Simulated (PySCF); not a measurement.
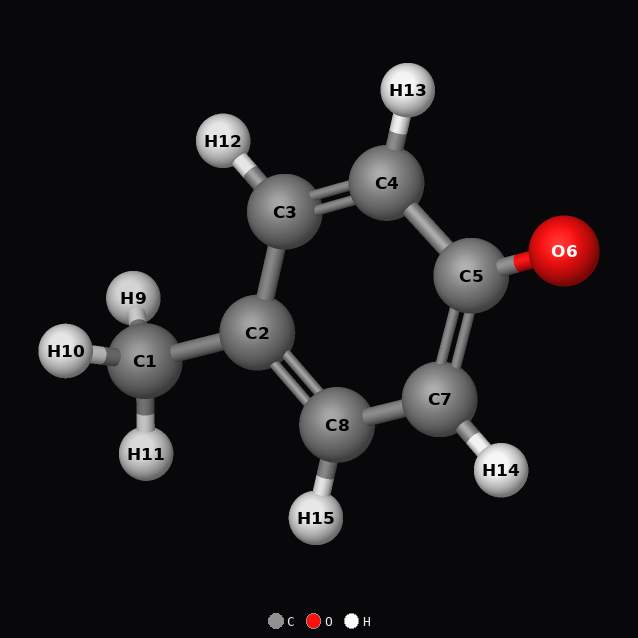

Charge 0, doublet. The geometry was computed by an optimisation with GFN2-xTB. No frequency run is at hand to confirm it as a minimum. Level of theory: UKS B3LYP, pcH-1 on C H O, non-relativistic (PySCF 2.14.0).

Give the isotropic hyperfine couplings (Fermi-contact term alone) of C1, C2, C3, C4, C5, O6, C7, C8, H9, H10, H11, H12, H13, H14, H15.

```csv
atom,isotope,a_iso (MHz)
C1,13C,−13.9
C2,13C,36.6
C3,13C,−25.5
C4,13C,21.2
C5,13C,−34.3
O6,17O,−26.5
C7,13C,22.8
C8,13C,−26.4
H9,1H,34.7
H10,1H,63.1
H11,1H,4.7
H12,1H,6.9
H13,1H,−18.7
H14,1H,−20.0
H15,1H,7.0
```

Timing: the PySCF run behind this (15 atoms in its input) needed 71 s of wall time on one thread of Arm Neoverse V2, with a peak memory of 0.97 GiB. The host was shared with other jobs.
